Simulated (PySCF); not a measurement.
**CH2BrCl (bromochloromethane): levels of theory compared**

Wanted: a comparison of 6 runs (HF/STO-3G, HF/3-21G, PBE0/def2-SVPD, wB97M-V/def2-SVPD, SCS-MP2/def2-SVPD, CCSD(T)/def2-SVPD) of CH2BrCl (bromochloromethane). 

The results are computed with PySCF 2.14.0.

1 further run of the same task is left out (set aside as unsound or not needed).

**1. The system as given**

CH2BrCl has 5 atoms, charge 0, and is taken as a singlet. SMILES: `ClCBr`. The shape is that of a PBE0-D4/def2-TZVP optimisation.

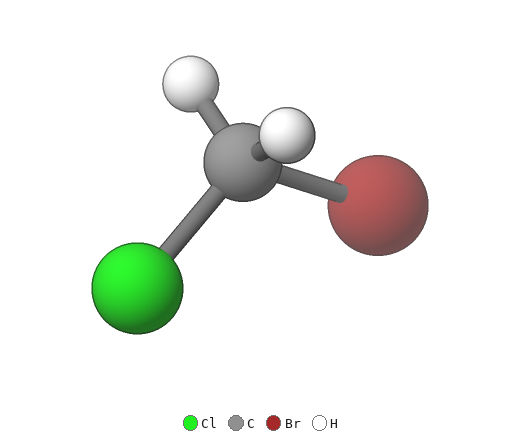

Viewed from a chosen angle; chlorine green, carbon grey, bromine red, hydrogen white.

**2. The energy at HF/STO-3G (run 1)**

Contents of input.py:

```python
from pyscf import gto

system = gto.Mole()
system.atom = '''
Cl  -1.615160   0.158590   0.518920
C    0.000480   0.049280  -0.158560
Br   1.312450  -0.602100   1.097990
H    0.318120   1.039590  -0.466820
H   -0.015900  -0.645360  -0.991530
'''
system.charge = 0
system.verbose = 4
system.max_memory = 1860
system.basis = 'sto-3g'
system.build()

calc0 = system.RHF()
calc0.conv_tol = 1e-10
calc0.kernel()
if not calc0.converged:
    calc0 = calc0.newton().run(calc0.mo_coeff, calc0.mo_occ)

e_tot = calc0.e_tot
print('E(%s) = %.9f' % ('HF', e_tot))
```

Started as:

```sh
$ OMP_NUM_THREADS=1 python input.py
```

The log of the run:

```text
PySCF version 2.14.0

[... 57 lines left out ...]
converged SCF energy = -3037.80416354572
E(HF) = -3037.804163546
```

It took 0.75 s on 1 thread of Arm Neoverse V2, shared host; peak memory 0.12 GiB.

**3. The energy at HF/3-21G (run 2)**

Contents of job.py:

```python
from pyscf import gto

mol = gto.M(
    atom='''
Cl    -1.615160     0.158590     0.518920
C      0.000480     0.049280    -0.158560
Br     1.312450    -0.602100     1.097990
H      0.318120     1.039590    -0.466820
H     -0.015900    -0.645360    -0.991530
''',
    basis='3-21g',
    spin=0,
    verbose=4,
    max_memory=1860,
)

hf = mol.RHF()
hf.conv_tol = 1e-10
hf.kernel()
if not hf.converged:
    hf = hf.newton().run(hf.mo_coeff, hf.mo_occ)

etot = hf.e_tot
print('Final energy', etot)
```

Started as:

```sh
$ OMP_NUM_THREADS=1 python job.py
```

The log of the run:

```text
PySCF version 2.14.0

[... 59 lines left out ...]
converged SCF energy = -3056.14147070979
Final energy -3056.141470709791
```

It took 0.75 s on 1 thread of Arm Neoverse V2, shared host; peak memory 0.12 GiB.

Runs 3 to 5 aren't shown in full; the table further down has their settings and results.

**4. The energy at CCSD(T)/def2-SVPD (run 6)**

Contents of geometry.xyz:

```xyz
5

Cl    -1.615160     0.158590     0.518920
C      0.000480     0.049280    -0.158560
Br     1.312450    -0.602100     1.097990
H      0.318120     1.039590    -0.466820
H     -0.015900    -0.645360    -0.991530
```

Contents of calc.py:

```python
# ClCBr
from pyscf import gto, scf, cc

mol = gto.M(
    atom='geometry.xyz',
    verbose=4,
    basis='def2-svpd',
    spin=0,
    max_memory=1860,
)

mf = scf.RHF(mol)
mf.conv_tol = 1e-10
mf.kernel()
if not mf.converged:
    mf = mf.newton().run(mf.mo_coeff, mf.mo_occ)

mycc = cc.CCSD(mf, frozen=15)
mycc.kernel()
e_t = mycc.ccsd_t()
energy = mycc.e_tot + e_t
print('E = %.10f Eh' % energy)
```

Started as:

```sh
$ OMP_NUM_THREADS=1 python calc.py
```

The log of the run:

```text
PySCF version 2.14.0

[... 61 lines left out ...]
converged SCF energy = -3070.45756122263
[... 12 lines left out ...]
Init t2, MP2 energy = -3070.99217574963  E_corr(MP2) -0.534614526995166
[... 11 lines left out ...]
CCSD converged
[... 2 lines left out ...]
E = -3071.0332219286 Eh
```

It took 74 s on 1 thread of Arm Neoverse V2, shared host; peak memory 0.66 GiB.

**5. All runs side by side**

| run | level | integration grid | nlc grid | energy (Eh) | dipole moment (D) of the reference | HOMO energy (eV) | LUMO energy (eV) | wall time |
| --- | --- | --- | --- | --- | --- | --- | --- | --- |
| 1 | HF/STO-3G | – | – | -3037.804164 | 1.95 | -9.07 | 8.33 | 0.75 s |
| 2 | HF/3-21G | – | – | -3056.141471 | 2.03 | -11.20 | 3.62 | 0.75 s |
| 3 | PBE0/def2-SVPD | 5 | – | -3072.686937 | 1.56 | -8.40 | -0.87 | 16 s |
| 4 | wB97M-V/def2-SVPD | 5 | 1 | -3072.998124 | 1.56 | -10.69 | 0.85 | 71 s |
| 5 | SCS-MP2/def2-SVPD | – | – | -3070.968044 | 1.75 | -11.45 | 1.96 | 2.8 s |
| 6 | CCSD(T)/def2-SVPD | – | – | -3071.033222 | 1.75 | -11.45 | 1.96 | 74 s |

**6. Results**

| quantity | value |
| --- | --- |
| run 6: total energy | -3071.03322 Eh |
| run 6: dipole moment (Hartree–Fock density) | 1.75 D |
| run 6: HOMO energy (Hartree–Fock orbitals) | -11.45 eV |
| run 6: LUMO energy (Hartree–Fock orbitals) | 1.96 eV |
| run 6: HOMO–LUMO gap (Hartree–Fock orbitals) | 13.41 eV |
| run 6: correlation energy (15 core orbitals frozen) | -575.7 mEh |
| run 6: (T) correction | -16.56 mEh |
| run 6: T1 diagnostic | 0.008 |

What this shows: Over runs 1, 2, 3, 4 the dipole moment (its size) runs from 1.56 D (PBE0/def2-SVPD) to 2.03 D (HF/3-21G). The two ends differ in method and basis. Over runs 1, 2, 3, 4 the HOMO–LUMO gap runs from 7.53 eV (PBE0/def2-SVPD) to 17.40 eV (HF/STO-3G). Totals of different functionals can't be ranked against each other. In run 1 the basis is minimal, so the values are rough. All runs together took 2.8 min, the longest 74 s.
